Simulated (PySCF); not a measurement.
Spin–spin coupling calculation, with input and output: CH$_{7}$AlN (charge −1)

System: CH$_{7}$AlN, charge −1.
Method: mPW1PW91/IGLO-III indirect spin-spin coupling, non-relativistic, IEF-PCM cyclohexane (PySCF 2.14.0).

The geometry comes from this level: GFN2-xTB. It belongs to a series of runs on one base structure; here: solvent cyclohexane; mPW1PW91/IGLO-III.

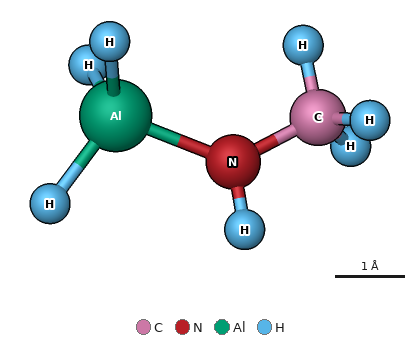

The structure as given in the input (ball-and-stick view, seen at a tilt). Sticks mark near contacts.

## Input
```
{"job": {"kind": "j", "xc": "mPW1PW91", "basis": "IGLO-III", "solvent": "cyclohexane"}, "charge": -1, "multiplicity": 1}
C     -1.468424    -0.128795     0.045046
N     -0.203964     0.550703     0.056076
Al     1.510920    -0.111390    -0.070588
H     -1.274674    -1.197113    -0.052360
H     -2.119679     0.173301    -0.797636
H     -2.054294     0.023668     0.971934
H     -0.350021     1.552939     0.148696
H      1.639091    -1.027894    -1.403544
H      1.852450    -1.021401     1.228239
H      2.477478     1.190636    -0.148391
```

The first line tells a small driver script what to run in PySCF; the rest is the geometry in Å.

Hardware: 1 CPU thread, shared host.

Launch command:
```bash
OMP_NUM_THREADS=1 python <driver script> task.json out
```

## Log
```
coarse grid: 8112 points
cycle   1  E = -339.5339197083  dE = -2.074e-01  |g| = 5.260e-01  |ddm| = 1.953e+00
cycle   2  E = -339.4673804115  dE =  6.654e-02  |g| = 7.821e-01  |ddm| = 1.354e+00
cycle   3  E = -339.6087256944  dE = -1.413e-01  |g| = 6.756e-02  |ddm| = 8.428e-01
cycle   4  E = -339.6097223437  dE = -9.966e-04  |g| = 2.059e-02  |ddm| = 5.850e-02
cycle   5  E = -339.6098122846  dE = -8.994e-05  |g| = 7.031e-03  |ddm| = 1.579e-02
cycle   6  E = -339.6098229357  dE = -1.065e-05  |g| = 1.480e-03  |ddm| = 4.829e-03
cycle   7  E = -339.6098234129  dE = -4.772e-07  |g| = 2.073e-04  |ddm| = 1.057e-03
final grid: 71696 points
cycle   8  E = -339.6100339553  dE = -4.001e-05  |g| = 4.390e-03  |ddm| = 2.851e-02
cycle   9  E = -339.6100309088  dE =  3.046e-06  |g| = 5.596e-03  |ddm| = 6.714e-03
cycle  10  E = -339.6100378202  dE = -6.911e-06  |g| = 6.578e-04  |ddm| = 3.764e-03
cycle  11  E = -339.6100378890  dE = -6.879e-08  |g| = 2.635e-04  |ddm| = 4.775e-04
cycle  12  E = -339.6100379033  dE = -1.430e-08  |g| = 4.066e-05  |ddm| = 1.365e-04
cycle  13  E = -339.6100379036  dE = -2.889e-10  |g| = 4.254e-06  |ddm| = 3.010e-05
```

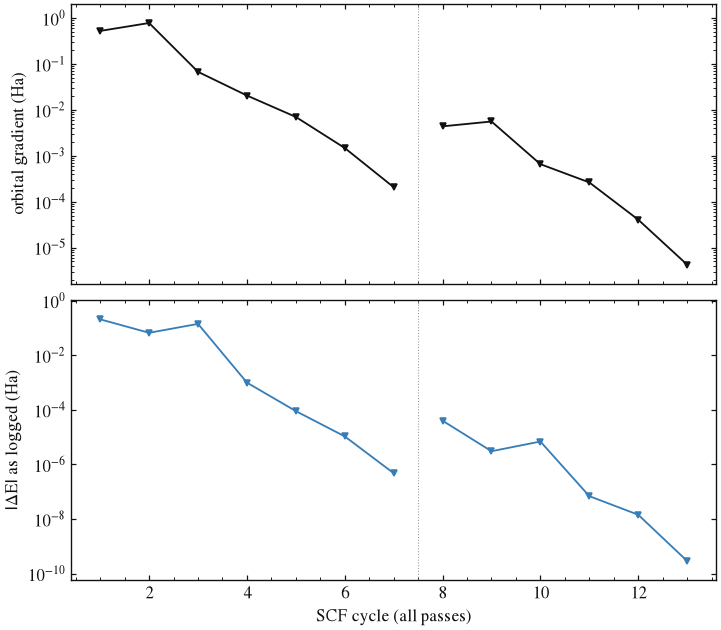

Convergence of the self-consistent field: orbital gradient and size of the energy change against the SCF cycle. The dotted line marks the change from a coarse to the final integration grid. The first 7 cycles use a coarse grid, the final grid takes over at cycle 8, and the field converges after 13 cycles in all.

```
converged SCF energy = -339.6100379036

Indirect spin-spin couplings (Hz)
  i      j    bonds     total        FC       PSO       DSO        SD
  0 C    1 N    1     -4.817    -4.503     0.237    -0.070    -0.481
  0 C    2 Al   2      3.334     3.439    -0.041    -0.064         -
  0 C    3 H    1    116.687   115.235     0.768     0.685         -
  0 C    4 H    1    116.766   115.254     0.852     0.660         -
  0 C    5 H    1    116.415   114.898     0.858     0.660         -
  0 C    6 H    2     -2.691    -2.657     0.419    -0.453         -
  0 C    7 H    3      0.305     0.311     0.094    -0.100         -
  0 C    8 H    3     -0.269    -0.262     0.125    -0.132         -
  0 C    9 H    3      6.057     6.087     0.331    -0.360         -
  1 N    2 Al   1    -36.369   -38.120     2.002    -0.040    -0.212
  1 N    3 H    2     -1.330    -1.045    -0.319     0.071    -0.038
  1 N    4 H    2     -0.151     0.064    -0.345     0.124     0.007
  1 N    5 H    2     -0.123     0.094    -0.346     0.124     0.005
  1 N    6 H    1    -62.204   -57.497    -3.849    -0.349    -0.509
  1 N    7 H    2     -4.102    -4.128    -0.019     0.057    -0.011
  1 N    8 H    2     -4.315    -4.337    -0.022     0.059    -0.016
  1 N    9 H    2     -5.413    -5.447    -0.023     0.037     0.019
  2 Al   3 H    3      5.410     5.506    -0.098     0.002         -
  2 Al   4 H    3      2.891     2.893     0.338    -0.340         -
  2 Al   5 H    3      2.990     2.992     0.340    -0.342         -
  2 Al   6 H    2      5.404     6.133    -0.275    -0.454         -
  2 Al   7 H    1    160.218   160.993    -1.005     0.229         -
  2 Al   8 H    1    160.068   160.855    -1.015     0.227         -
  2 Al   9 H    1    161.840   162.551    -0.935     0.224         -
  3 H    4 H    2    -11.687   -11.764     2.583    -2.506         -
  3 H    5 H    2    -11.697   -11.774     2.583    -2.506         -
  3 H    6 H    3     15.504    15.405     3.872    -3.773         -
  3 H    9 H    4     -0.167    -0.077     1.302    -1.392         -
  4 H    5 H    2     -7.342    -7.413     2.521    -2.449         -
  4 H    6 H    3      2.576     2.603     0.924    -0.952         -
  4 H    8 H    4     -0.170    -0.132     1.249    -1.287         -
  4 H    9 H    4     -0.212    -0.175     1.044    -1.082         -
  5 H    6 H    3      2.591     2.617     0.916    -0.942         -
  5 H    7 H    4     -0.302    -0.264     1.199    -1.236         -
  6 H    7 H    3      1.106     1.213     1.868    -1.975         -
  6 H    8 H    3      0.349     0.453     1.682    -1.786         -
  6 H    9 H    3      1.006     1.063    -0.231     0.173         -
  7 H    8 H    2      9.521     9.710     1.027    -1.216         -
  7 H    9 H    2      3.838     4.031     1.162    -1.355         -
  8 H    9 H    2      5.017     5.210     1.155    -1.348         -
```

## Key numbers

| quantity | value |
| --- | --- |
| outcome | converged |
| total energy | −339.610038 hartree |
| HOMO | −3.18 eV |
| LUMO | 2.69 eV |
| wall time | 29 s |
| peak memory | 0.75 GiB |

## Remarks

Settings chosen away from the usual ones: solvent cyclohexane; mPW1PW91/IGLO-III.

Hardware used: one thread of Intel Xeon at 2.5 GHz. The machine was shared with other jobs.
